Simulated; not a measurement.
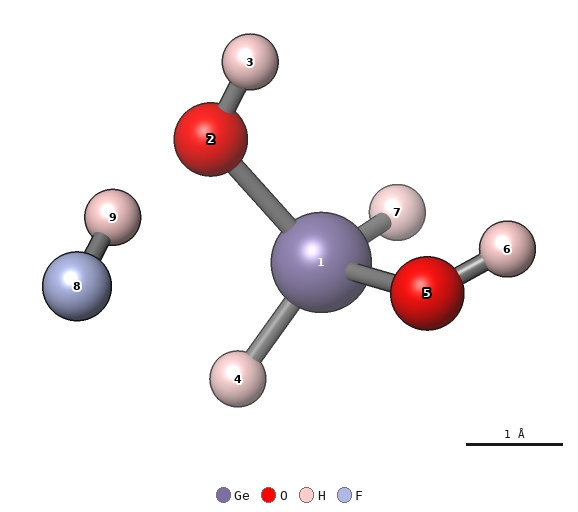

The structure as given in the input (ball-and-stick view, seen at a tilt; atoms are numbered from 1 in the order of the input). Sticks mark near contacts. Bond lengths as drawn: F–H 0.94 Å, Ge–H 1.52 to 1.54 Å, Ge–O 1.77 to 1.80 Å and H–O 0.96 Å.

Nudged elastic band of GeH5O2F

GeH5O2F, computed with RKS PBE0/def2-SVP.

It belongs to a series of runs on one base structure; here: band between the two ends. Figures and captions count atoms from 1; the log counts them from 0 in places.

The program's output:
```
Engine: dft, aarch64-unknown-linux-gnu
Functional definition: PBE0
  parameter a = 0.25
  parameter kappa = 0.804
  parameter beta = 0.06672455060314922
  exchange = (1 - a)*pbe_x(kappa = kappa, mu = beta*pi^2/3) + a*exact_x
  correlation = pbe_c(beta = beta)
1029 factors; integrals over basis functions are off by at most 6.0e-4 eV
mean field evaluation 1: about -63377.5794 eV, gradient 6.8e1 eV
mean field evaluation 2: about -63365.4624 eV, gradient 1.1e2 eV
mean field evaluation 4: about -63385.1573 eV, gradient 4.3e0 eV
mean field evaluation 8: about -63385.2016 eV, gradient 3.4e-2 eV
mean field -63385.20161359 eV, -2329.3631952668 hartree, gradient 2.2e-5 eV, S^2 0.000000; 0 other end points of the search recorded, 0 dependent functions left out
the calculation of the forces begins
reference -63385.20163637 eV, -2329.3631961040 hartree; 31, 31 occupied and 68, 68 virtual orbitals, 1029 factors
1030 factors; integrals over basis functions are off by at most 1.3e-3 eV
mean field evaluation 16: about -63377.7481 eV, gradient 6.9e1 eV
mean field -63385.52169121 eV, -2329.3749579021 hartree, gradient 2.0e-5 eV, S^2 0.000000; 0 other end points of the search recorded, 0 dependent functions left out
[... from here on the field's lines of each further geometry are left out, up to the last ...]
NEB iter   1: max|band force component| = 5.192e0 eV/Å  barrier→ = 2.5214 eV  barrier← = 2.8415 eV  Δτ_max = 0.2000 Å  (227 SCF iters)
NEB iter   2: max|band force component| = 1.872e0 eV/Å  barrier→ = 1.0666 eV  barrier← = 1.3866 eV  Δτ_max = 0.1989 Å  (217 SCF iters)
NEB iter   3: max|band force component| = 9.761e-1 eV/Å  barrier→ = 0.8304 eV  barrier← = 1.1505 eV  Δτ_max = 0.2000 Å  (199 SCF iters)
NEB iter   4: max|band force component| = 1.005e0 eV/Å  barrier→ = 0.7461 eV  barrier← = 1.0662 eV  Δτ_max = 0.0994 Å  (198 SCF iters)
NEB iter   5: max|band force component| = 6.682e-1 eV/Å  barrier→ = 0.7257 eV  barrier← = 1.0457 eV  Δτ_max = 0.0783 Å  (201 SCF iters)
NEB iter   6: max|band force component| = 4.476e-1 eV/Å  barrier→ = 0.6920 eV  barrier← = 1.0120 eV  CI = image 4  Δτ_max = 0.0995 Å  (201 SCF iters)
NEB iter   7: max|band force component| = 3.485e-1 eV/Å  barrier→ = 0.6951 eV  barrier← = 1.0152 eV  CI = image 4  Δτ_max = 0.0813 Å  (194 SCF iters)
NEB iter   8: max|band force component| = 1.853e-1 eV/Å  barrier→ = 0.6789 eV  barrier← = 0.9990 eV  CI = image 4  Δτ_max = 0.0998 Å  (193 SCF iters)
NEB iter   9: max|band force component| = 1.343e-1 eV/Å  barrier→ = 0.6673 eV  barrier← = 0.9873 eV  CI = image 4  Δτ_max = 0.1008 Å  (199 SCF iters)
NEB iter  10: max|band force component| = 2.057e-1 eV/Å  barrier→ = 0.6652 eV  barrier← = 0.9853 eV  CI = image 4  Δτ_max = 0.0502 Å  (201 SCF iters)
NEB iter  11: max|band force component| = 1.480e-1 eV/Å  barrier→ = 0.6610 eV  barrier← = 0.9811 eV  CI = image 4  Δτ_max = 0.0501 Å  (196 SCF iters)
NEB iter  12: max|band force component| = 8.301e-2 eV/Å  barrier→ = 0.6607 eV  barrier← = 0.9808 eV  CI = image 4  Δτ_max = 0.0388 Å  (207 SCF iters)
NEB iter  13: max|band force component| = 8.218e-2 eV/Å  barrier→ = 0.6605 eV  barrier← = 0.9806 eV  CI = image 4  Δτ_max = 0.0196 Å  (197 SCF iters)
NEB iter  14: max|band force component| = 6.096e-2 eV/Å  barrier→ = 0.6605 eV  barrier← = 0.9806 eV  CI = image 4  Δτ_max = 0.0374 Å  (175 SCF iters)
the calculation of the forces begins
reference -63385.45637735 eV, -2329.3725576622 hartree; 31, 31 occupied and 68, 68 virtual orbitals, 1031 factors
1030 factors; integrals over basis functions are off by at most 1.3e-3 eV
mean field -63384.54114003 eV, -2329.3389233111 hartree, gradient 1.3e-5 eV, S^2 0.000000; 1 other end points of the search recorded, 0 dependent functions left out
the calculation of the forces begins
reference -63384.54116352 eV, -2329.3389241743 hartree; 31, 31 occupied and 68, 68 virtual orbitals, 1030 factors
NEB iter  15: max|band force component| = 2.904e-2 eV/Å  barrier→ = 0.6605 eV  barrier← = 0.9806 eV  CI = image 4  Δτ_max = 0.0000 Å  (361 SCF iters)
```

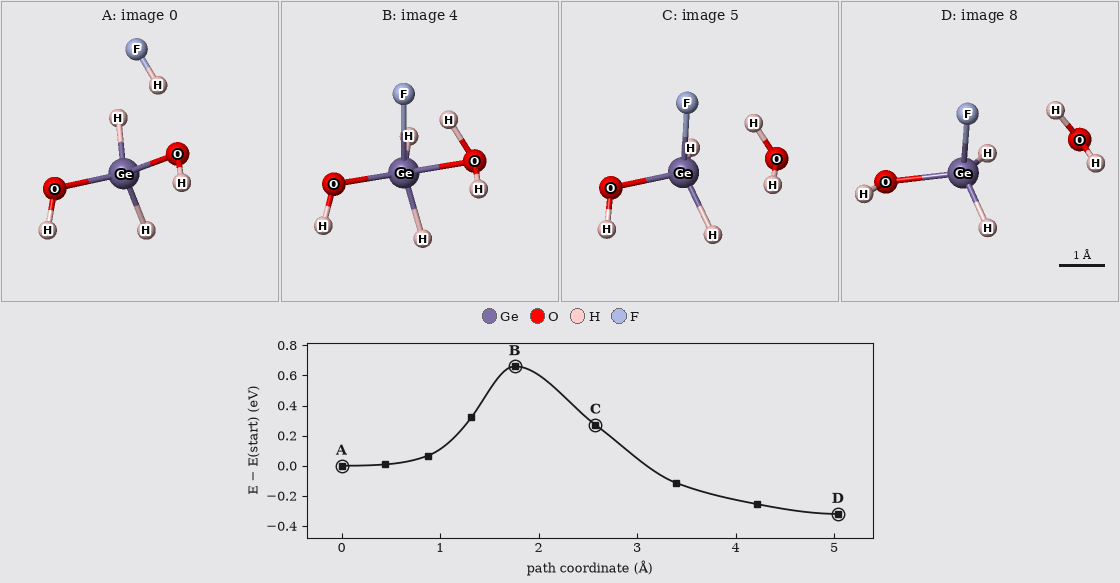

Images of the last band (counted from 0; ball-and-stick, seen at a tilt) above the energy along the path; the line is a cubic interpolation that uses the forces. The highest image is number 4, 0.660 eV above the start and 0.981 eV above the end (the climbing image); the end lies 0.320 eV below the start. The path is 5.04 Å long. The band converged in 15 iterations.

```
Total energy: -63384.54116352 eV, -2329.3389241743 hartree
Atom 0 at     0.052272     0.185701    -0.023814 Å, force     0.000638     0.000936    -0.000182 eV/Å
Atom 1 at     0.083329    -0.020581     1.952298 Å, force     0.000795    -0.009057     0.001184 eV/Å
Atom 2 at    -0.782698    -0.100101     2.370879 Å, force     0.000085     0.004164     0.000057 eV/Å
Atom 3 at     1.444007    -0.028290    -0.617915 Å, force     0.001981    -0.000572    -0.000533 eV/Å
Atom 4 at    -1.069724     1.364015    -0.728895 Å, force    -0.000521     0.002322     0.001243 eV/Å
Atom 5 at    -1.820229     0.899327    -1.115860 Å, force     0.000302    -0.001751    -0.000313 eV/Å
Atom 6 at    -0.777809    -1.133202    -0.174736 Å, force    -0.001079     0.000228    -0.000722 eV/Å
Atom 7 at     0.829487     1.793095     0.954102 Å, force    -0.002908    -0.003313     0.001556 eV/Å
Atom 8 at     0.474265     1.026137     1.851542 Å, force     0.000708     0.007044    -0.002290 eV/Å
Dipole moment:    -0.468031    -0.517248     0.173590 e Å
this run last wrote the band of iteration 15 to [file]
```

The last band as extended XYZ (Å, eV, eV/Å):
```
9
Properties=species:S:1:pos:R:3:forces:R:3 image=0 energy=-63385.20161
Ge   -0.1529   -0.1268   -0.1062   -0.0016  -0.0031  -0.0147
O    -0.0749    0.0655    1.6839    0.0001  -0.0013   0.0049
H    -0.9313    0.0645    2.1255   -0.0060  -0.0001   0.0072
H     1.2709    0.1251   -0.5733    0.0072   0.0038  -0.0006
O    -1.2171    1.1151   -0.7784    0.0013   0.0023   0.0020
H    -2.1167    0.8106   -0.9349   -0.0004   0.0003   0.0014
H    -0.7436   -1.5185   -0.4015   -0.0027  -0.0055   0.0018
F     1.4811    2.0817    1.6016    0.0042   0.0041   0.0017
H     0.9174    1.3689    1.8509   -0.0021  -0.0004  -0.0037
9
Properties=species:S:1:pos:R:3:forces:R:3 image=1 energy=-63385.19298
Ge   -0.1314   -0.1372   -0.0784   -0.0039  -0.0083  -0.0056
O    -0.0285    0.0157    1.7166   -0.0072   0.0070  -0.0096
H    -0.8614   -0.1099    2.1844   -0.0072   0.0107  -0.0084
H     1.3053    0.0110   -0.5503   -0.0033   0.0039  -0.0026
O    -1.1096    1.1775   -0.7396   -0.0040  -0.0097  -0.0160
H    -2.0190    0.9231   -0.9251   -0.0153  -0.0045   0.0120
H    -0.8268   -1.4801   -0.3761    0.0054  -0.0127  -0.0047
F     1.2934    2.1578    1.4420    0.0246   0.0096   0.0284
H     0.8109    1.4281    1.7941    0.0109   0.0041   0.0066
9
Properties=species:S:1:pos:R:3:forces:R:3 image=2 energy=-63385.13417
Ge   -0.0966   -0.0836   -0.0226   -0.0425  -0.0829  -0.0187
O     0.0229   -0.0320    1.7858   -0.0309   0.0099  -0.0456
H    -0.8053   -0.1856    2.2538   -0.0253  -0.0161  -0.0473
H     1.3376   -0.0167   -0.5260   -0.0267  -0.0029   0.0373
O    -1.0819    1.2568   -0.6265   -0.0047  -0.0465   0.0182
H    -1.8996    0.9378   -1.0222   -0.0313   0.0148   0.0221
H    -0.8581   -1.3854   -0.3335   -0.0129  -0.0912  -0.0621
F     1.0970    2.0943    1.2168    0.1147   0.1167   0.0964
H     0.7169    1.4005    1.7421    0.0598   0.0983  -0.0003
9
Properties=species:S:1:pos:R:3:forces:R:3 image=3 energy=-63384.88047
Ge   -0.0284    0.0430    0.0038   -0.1566  -0.2972   0.0595
O     0.0610   -0.0446    1.8624   -0.0927  -0.0592  -0.1781
H    -0.7789   -0.1554    2.3224   -0.0553  -0.1249  -0.1256
H     1.3866   -0.0131   -0.5695   -0.0883   0.0275   0.1498
O    -1.0686    1.3189   -0.6627    0.0473  -0.0844   0.1187
H    -1.8412    0.9099   -1.0704    0.0085   0.0455   0.0451
H    -0.8286   -1.2485   -0.2387   -0.0968  -0.2342  -0.1642
F     0.9182    1.9195    1.0737    0.1829   0.2570   0.2911
H     0.6128    1.2564    1.7466    0.2510   0.4698  -0.1964
9
Properties=species:S:1:pos:R:3:forces:R:3 image=4 energy=-63384.54114
Ge    0.0523    0.1857   -0.0238    0.0006   0.0009  -0.0002
O     0.0833   -0.0206    1.9523    0.0008  -0.0091   0.0012
H    -0.7827   -0.1001    2.3709    0.0001   0.0042   0.0001
H     1.4440   -0.0283   -0.6179    0.0020  -0.0006  -0.0005
O    -1.0697    1.3640   -0.7289   -0.0005   0.0023   0.0012
H    -1.8202    0.8993   -1.1159    0.0003  -0.0018  -0.0003
H    -0.7778   -1.1332   -0.1747   -0.0011   0.0002  -0.0007
F     0.8295    1.7931    0.9541   -0.0029  -0.0033   0.0016
H     0.4743    1.0261    1.8515    0.0007   0.0070  -0.0023
9
Properties=species:S:1:pos:R:3:forces:R:3 image=5 energy=-63384.92948
Ge    0.0832    0.3547   -0.1901    0.0287   0.0932  -0.1117
O     0.2185   -0.1248    2.2328    0.0690  -0.0855   0.1748
H    -0.6978   -0.1300    2.5318    0.0191  -0.0053   0.0984
H     1.4115    0.0055   -0.8657   -0.0047   0.0097  -0.1386
O    -1.0830    1.3672   -1.0594    0.0141   0.0171  -0.2202
H    -1.9023    0.8844   -1.2036   -0.0255  -0.0032  -0.0823
H    -0.7540   -0.9269    0.0551    0.0115   0.1354   0.1414
F     0.6834    1.7382    0.7863   -0.0923  -0.0334  -0.0823
H     0.4732    0.8178    2.1804   -0.0200  -0.1280   0.2206
9
Properties=species:S:1:pos:R:3:forces:R:3 image=6 energy=-63385.31545
Ge    0.0302    0.4105   -0.3648   -0.0315   0.0091  -0.0503
O     0.3905   -0.2126    2.5440    0.0523  -0.0567   0.1593
H    -0.5527   -0.2026    2.7408    0.0362  -0.0290   0.0649
H     1.3636    0.0826   -1.0278   -0.0153   0.0268  -0.0546
O    -1.0592    1.2227   -1.4877    0.0301  -0.0237  -0.2000
H    -1.9791    1.0284   -1.2803   -0.0088   0.0617  -0.0413
H    -0.7468   -0.7521    0.2545    0.0055   0.0692   0.0791
F     0.4176    1.6981    0.7770   -0.0922  -0.0123  -0.0064
H     0.5688    0.7110    2.3119    0.0236  -0.0451   0.0495
9
Properties=species:S:1:pos:R:3:forces:R:3 image=7 energy=-63385.45635
Ge   -0.1243    0.4079   -0.3170   -0.0335  -0.0090  -0.0031
O     0.6834   -0.2202    2.4868    0.0300  -0.0175   0.0017
H    -0.2019   -0.3599    2.8423    0.0468  -0.0330   0.0146
H     1.2656    0.0411   -0.8207   -0.0096  -0.0052   0.0367
O    -1.0010    1.0917   -1.6891    0.0221  -0.0265  -0.0310
H    -1.9414    1.1923   -1.5054    0.0182   0.0371  -0.0415
H    -0.9971   -0.6562    0.3502   -0.0342   0.0169   0.0111
F     0.0570    1.7567    0.8026   -0.0577   0.0158   0.0139
H     0.6925    0.7327    2.3178    0.0179   0.0214  -0.0024
9
Properties=species:S:1:pos:R:3:forces:R:3 image=8 energy=-63385.52169
Ge   -0.2744    0.3808   -0.2106   -0.0084  -0.0075  -0.0056
O     0.8792   -0.1606    2.2561    0.0005   0.0032  -0.0037
H     0.2178   -0.4990    2.8698   -0.0007  -0.0010   0.0016
H     1.1442   -0.0488   -0.5458    0.0016  -0.0008  -0.0015
O    -0.9159    0.9997   -1.7393    0.0070   0.0046  -0.0102
H    -1.8206    1.3241   -1.6790    0.0013  -0.0028   0.0068
H    -1.2761   -0.5995    0.4091   -0.0014  -0.0016   0.0043
F    -0.2466    1.7936    0.8465   -0.0006   0.0048   0.0081
H     0.7252    0.7958    2.2609    0.0007   0.0009   0.0001
```

This output came from the following input.

The input:
```yaml
crystal:
  periodic: [false, false, false]
  atoms:
    - { symbol: Ge, position_ang: [-0.152905, -0.126847, -0.106213] }
    - { symbol: O, position_ang: [-0.074888, 0.065503, 1.683879] }
    - { symbol: H, position_ang: [-0.931343, 0.064491, 2.125524] }
    - { symbol: H, position_ang: [1.270902, 0.125128, -0.57325] }
    - { symbol: O, position_ang: [-1.217108, 1.115097, -0.778432] }
    - { symbol: H, position_ang: [-2.116691, 0.81061, -0.934901] }
    - { symbol: H, position_ang: [-0.743638, -1.518469, -0.401453] }
    - { symbol: F, position_ang: [1.481139, 2.081712, 1.601577] }
    - { symbol: H, position_ang: [0.917432, 1.368876, 1.850869] }
basis:
  gaussian: { orbitals: def2-SVP }
hamiltonian:
  xc: pbe0
neb:
  order_check: false
  images: 7
  f_tol: 0.05
  max_iterations: 60
  final_atoms:
    - { symbol: Ge, position_ang: [-0.27435273, 0.38082393, -0.21057465] }
    - { symbol: O, position_ang: [0.87919845, -0.160564, 2.25605073] }
    - { symbol: H, position_ang: [0.21784461, -0.49898715, 2.86980335] }
    - { symbol: H, position_ang: [1.14417285, -0.04877699, -0.54579561] }
    - { symbol: O, position_ang: [-0.91594348, 0.99969011, -1.7393105] }
    - { symbol: H, position_ang: [-1.82056686, 1.324068, -1.67900627] }
    - { symbol: H, position_ang: [-1.27611021, -0.59954368, 0.40905499] }
    - { symbol: F, position_ang: [-0.24655317, 1.79363623, 0.84649638] }
    - { symbol: H, position_ang: [0.72521053, 0.79575454, 2.26088159] }
  initial_path:
    images:
      - { positions_ang: [[-0.152905, -0.126847, -0.106213], [-0.074888, 0.065503, 1.683879], [-0.931343, 0.064491, 2.125524], [1.270902, 0.125128, -0.57325], [-1.217108, 1.115097, -0.778432], [-2.116691, 0.81061, -0.934901], [-0.743638, -1.518469, -0.401453], [1.481139, 2.081712, 1.601577], [0.917432, 1.368876, 1.850869]] }
      - { positions_ang: [[-0.11272191, -0.09799169, -0.07633182], [-0.0488825, 0.0642872, 1.79590409], [-0.91559496, -0.01042814, 2.21623785], [1.31906289, 0.09711422, -0.55960895], [-1.13119705, 1.18317845, -0.73761833], [-2.0440997, 0.88841712, -0.90595097], [-0.73027303, -1.46723132, -0.41406555], [1.28729817, 2.00019338, 1.34390261], [0.8093081, 1.32856178, 1.80513107]] }
      - { positions_ang: [[-0.07253882, -0.06913638, -0.04645063], [-0.022877, 0.0630714, 1.90792919], [-0.89984691, -0.08534728, 2.3069517], [1.36722377, 0.06910043, -0.5459679], [-1.0452861, 1.25125989, -0.69680467], [-1.9715084, 0.96622424, -0.87700095], [-0.71690807, -1.41599363, -0.4266781], [1.09345733, 1.91867476, 1.08622822], [0.7011842, 1.28824755, 1.75939314]] }
      - { positions_ang: [[-0.03235573, -0.04028107, -0.01656945], [0.00312849, 0.06185561, 2.01995428], [-0.88409887, -0.16026641, 2.39766555], [1.41538466, 0.04108665, -0.53232685], [-0.95937515, 1.31934134, -0.655991], [-1.89891711, 1.04403137, -0.84805092], [-0.7035431, -1.36475595, -0.43929065], [0.8996165, 1.83715614, 0.82855383], [0.5930603, 1.24793333, 1.71365522]] }
      - { positions_ang: [[0.00782736, -0.01142576, 0.01331173], [0.02913399, 0.06063981, 2.13197937], [-0.86835083, -0.23518555, 2.4883794], [1.46354554, 0.01307286, -0.5186858], [-0.87346419, 1.38742278, -0.61517734], [-1.82632581, 1.12183849, -0.81910089], [-0.69017813, -1.31351826, -0.4519032], [0.70577567, 1.75563752, 0.57087944], [0.4849364, 1.20761911, 1.66791729]] }
      - { positions_ang: [[-0.06271767, 0.08663666, -0.04265986], [0.24165011, 0.00533886, 2.16299721], [-0.59680197, -0.30113595, 2.58373539], [1.38370237, -0.0023896, -0.52546326], [-0.88408401, 1.29048962, -0.89621063], [-1.82488607, 1.17239587, -1.03407724], [-0.83666115, -1.13502461, -0.23666365], [0.46769346, 1.7651372, 0.63978367], [0.54500494, 1.10465296, 1.81615836]] }
      - { positions_ang: [[-0.13326269, 0.18469909, -0.09863146], [0.45416622, -0.04996209, 2.19401505], [-0.32525311, -0.36708635, 2.67909137], [1.3038592, -0.01785207, -0.53224071], [-0.89470384, 1.19355645, -1.17724392], [-1.82344633, 1.22295325, -1.24905358], [-0.98314417, -0.95653097, -0.0214241], [0.22961125, 1.77463688, 0.70868791], [0.60507347, 1.00168682, 1.96439944]] }
      - { positions_ang: [[-0.20380771, 0.28276151, -0.15460306], [0.66668234, -0.10526304, 2.22503289], [-0.05370425, -0.43303675, 2.77444736], [1.22401603, -0.03331453, -0.53901816], [-0.90532366, 1.09662328, -1.45827721], [-1.8220066, 1.27351062, -1.46402993], [-1.12962719, -0.77803732, 0.19381544], [-0.00847096, 1.78413655, 0.77759214], [0.665142, 0.89872068, 2.11264052]] }
      - { positions_ang: [[-0.27435273, 0.38082393, -0.21057465], [0.87919845, -0.160564, 2.25605073], [0.21784461, -0.49898715, 2.86980335], [1.14417285, -0.04877699, -0.54579561], [-0.91594348, 0.99969011, -1.7393105], [-1.82056686, 1.324068, -1.67900627], [-1.27611021, -0.59954368, 0.40905499], [-0.24655317, 1.79363623, 0.84649638], [0.72521053, 0.79575454, 2.26088159]] }
```

Run as:
```bash
dft run input.yaml --threads 2 --pin off --max-ram 3072MiB --backend cpu --events-out ev --progress --plain --runs-dir out
```

Summary:

| quantity | value |
| --- | --- |
| outcome | converged |
| highest image above the start | 0.660 eV |
| highest image above the end | 0.981 eV |
| hardware | 2 threads of Arm Neoverse V2, 24 GiB of memory available, shared host |
| wall time | 3.4 min (CPU time 6.6 min) |
| peak memory | 0.22 GiB |

Notes:

Whether the highest image is a saddle point, and of what order, was not checked.
